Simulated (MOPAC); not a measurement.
**AlHBrF (SMILES [F][AlH][Br]): PM7-**

Aim: the vertical ionisation energy of AlHBrF at PM7-, from 2 runs. 

The calculation is run with MOPAC 23.2.5.

**1. The molecule**

The species is AlHBrF (4 atoms), meant as a singlet with charge 0. SMILES: `[F][AlH][Br]`. The shape was relaxed beforehand at PM7-.

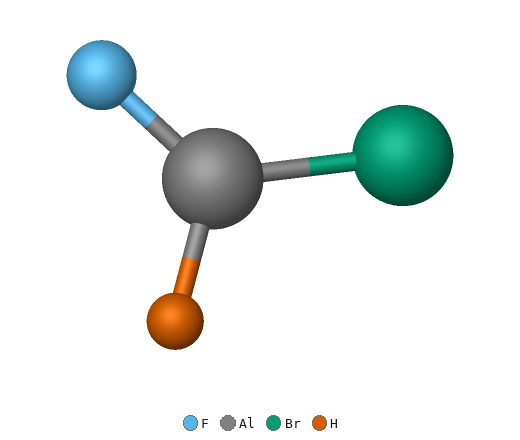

The structure, seen from a chosen angle (fluorine blue, aluminium grey, bromine teal, hydrogen orange).

**2. Vibrational wavenumbers at PM7-**

Contents of input.mop:

```
FORCE THERMO(200,600,200) PM7- AUX(PRECISION=6) THREADS=1
AlBrFH frequencies
[F][AlH][Br]
F 0.818618 1 -0.741810 1 1.287426 1
Al 0.061569 1 -0.059369 1 0.056090 1
Br -1.494313 1 -0.783189 1 -1.079999 1
H 0.547597 1 1.386003 1 -0.388844 1
```

Launch:

```
$ mopac input.mop
```

input.out, cut to the lines that bear on the results:

```text
MOPAC v23.2.5
PM7- CALCULATION RESULTS
[...]
           Empirical Formula: H F Al Br  =     4 atoms
      MOLECULAR POINT GROUP   :   Cs
[...]
 DIPOLE           X         Y         Z       TOTAL
 POINT-CHG.     2.420     1.946     0.000     3.105
 HYBRID        -1.874    -0.028     0.000     1.874
 SUM            0.546     1.918     0.000     1.994
          GRADIENT NORM =   0.01121
[...]
          ZERO POINT ENERGY       7.311 KCAL/MOL
[...]
 FREQUENCY           169.35         Al2 -- Br3         +44.6% (211.0%)      4.8%
[...]
 FREQUENCY           388.44         Al2 -- H 4         +85.6% ( 94.2%)      0.0%
[...]
 FREQUENCY           510.68         Al2 -- H 4         +91.5% ( 97.4%)      0.0%
[...]
 FREQUENCY           544.58         Al2 -- Br3         +47.9% (106.8%)     96.0%
[...]
 FREQUENCY           981.01         F 1 -- Al2         +70.5% (100.0%)    100.0%
[...]
 FREQUENCY          2520.27         Al2 -- H 4         +99.6% (100.0%)    100.0%
[...]
   TEMP. (K)   PARTITION FUNCTION   H.O.F.    ENTHALPY  HEAT CAPACITY ENTROPY
                                   KCAL/MOL   CAL/MOLE    CAL/K/MOL  CAL/K/MOL
 298.00  VIB.     0.2513D+01                   865.2400     6.1507     4.7343
         ROT.     0.6217D+05                   888.2803     2.9808    24.9147
         INT.     0.1562D+06                  1753.5203     9.1315    29.6490
         TRA.     0.1382D+28                  1480.4672     4.9680    40.4257
         TOT.                     -115.624    3233.9875    14.0995    70.0747
 200.00  VIB.     0.1585D+01                   347.7028     4.2687     2.6534
         ROT.     0.3418D+05                   596.1613     2.9808    23.7260
[...]
           FORCE CONSTANT IN CARTESIAN COORDINATES (Millidynes/A)
    ATOM   CHEMICAL       X               Y               Z
   NUMBER   SYMBOL  FORCE CONSTANT  FORCE CONSTANT  FORCE CONSTANT
      1       F        6.465613        0.206980        0.086252
      2      Al        7.743332        5.290759        0.583254
      3      Br        1.638315        2.558369        0.048600
      4       H        0.866598        2.930977        0.062684
[...]
 * JOB ENDED NORMALLY *
[...]
```

It took 0.1 s on 1 thread of Intel Xeon 6975P-C (Granite Rapids), shared host.

**3. The doublet cation: a single-point energy at PM7-**

Contents of mol.mop:

```
pm7- disp charge=1 1scf uhf threads=1 aux(precision=6)
energy of AlBrFH

F 0.818618 1 -0.741810 1 1.287426 1
Al 0.061569 1 -0.059369 1 0.056090 1
Br -1.494313 1 -0.783189 1 -1.079999 1
H 0.547597 1 1.386003 1 -0.388844 1
```

Launch:

```
$ mopac mol.mop
```

mol.out, cut to the lines that bear on the results:

```text
MOPAC v23.2.5
PM7- CALCULATION RESULTS
[...]
           Empirical Formula: H F Al Br  =     4 atoms
      MOLECULAR POINT GROUP   :   Cs
[...]
     SCF FIELD WAS ACHIEVED
[...]
                              SUM =        144.94087 KCAL/MOL = FINAL HEAT OF FORMATION
          TOTAL ENERGY            =       -758.59086 EV
          ELECTRONIC ENERGY       =      -1339.44671 EV
          CORE-CORE REPULSION     =        580.85586 EV
          COSMO AREA              =        102.54 SQUARE ANGSTROMS
          COSMO VOLUME            =         89.68 CUBIC ANGSTROMS
          IONIZATION POTENTIAL    =         16.945494 EV
          ALPHA SOMO LUMO (EV)    =        -17.198 -6.001
          BETA  SOMO LUMO (EV)    =        -16.945-10.580
          NO. OF ALPHA ELECTRONS  =          9
          NO. OF BETA  ELECTRONS  =          8
          MOLECULAR WEIGHT        =        126.8918         POINT GROUP:  Cs
[...]
                             CARTESIAN COORDINATES
   1    F        0.818618000    -0.741810000     1.287426000
   2   Al        0.061569000    -0.059369000     0.056090000
   3   Br       -1.494313000    -0.783189000    -1.079999000
   4    H        0.547597000     1.386003000    -0.388844000
           Empirical Formula: H F Al Br  =     4 atoms
      MOLECULAR POINT GROUP   :   Cs
[...]
              NET ATOMIC CHARGES AND DIPOLE CONTRIBUTIONS
  ATOM NO.   TYPE          CHARGE      No. of ELECS.   s-Pop       p-Pop       d-Pop
    1          F          -0.228038        7.2280     1.89170     5.33634
    2         Al           0.454920        2.5451     0.17862     1.48983     0.87663
    3         Br           0.504347        6.4957     1.74854     4.74409     0.00303
    4          H           0.268771        0.7312     0.73123
 DIPOLE           X         Y         Z       TOTAL
 POINT-CHG.     0.172     3.485    -2.108     4.076
 HYBRID         1.930     0.956     1.372     2.554
 SUM            2.102     4.441    -0.736     4.968
[...]
                    (S**2)  =    0.756553
[...]
 * JOB ENDED NORMALLY *
[...]
```

Wall time 0.06 s (1 thread of Intel Xeon 6975P-C (Granite Rapids), shared host).

**4. What came out**

Level: PM7-.

```
                                          quantity            value
                    run 2, PM7-: heat of formation  -115.6 kcal/mol
           run 2, PM7-: lowest harmonic wavenumber         169 cm⁻¹
          run 2, PM7-: highest harmonic wavenumber        2520 cm⁻¹
                    run 2, PM7-: zero-point energy      30.6 kJ/mol
                      doublet cation: total energy     -27.87770 Eh
              doublet cation: HOMO energy (α spin)        -17.20 eV
                 doublet cation: heat of formation   144.9 kcal/mol
                              doublet cation: ⟨S²⟩            0.757
vertical ionisation energy (to the doublet cation)        11.299 eV
```

In words: Removing an electron at fixed nuclei costs 11.30 eV (261 kcal/mol). All 6 modes are real, so the shape is a minimum at this level.
